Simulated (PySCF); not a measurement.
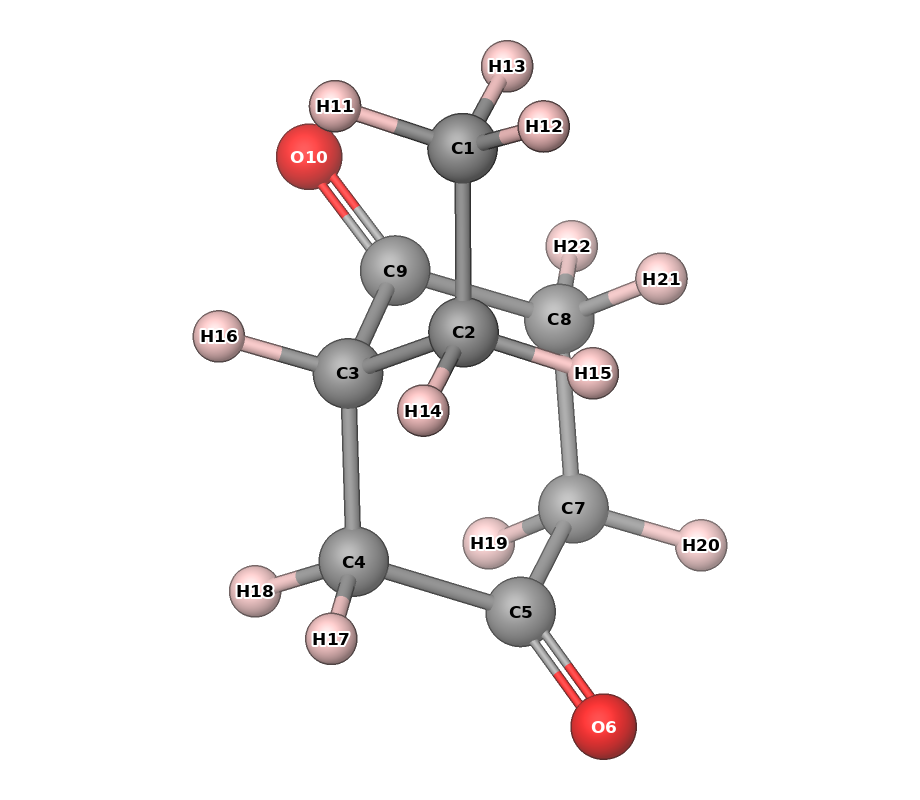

Atoms fade into the background with distance from the viewer. The geometry was computed by an optimisation with PBE0-D3(BJ)/def2-SVP. No frequency run is at hand to confirm it as a minimum.

Which atoms or bonds are stereogenic?

Answer. Centres: C3.

Assign CIP descriptors.

Answer. C3: R (priorities C9 > C4 > C2 > H16).

The PBE0-D3(BJ)/def2-SVP geometry optimisation behind this (22 atoms in its input) took 84 s of wall time on one thread (processor not recorded).
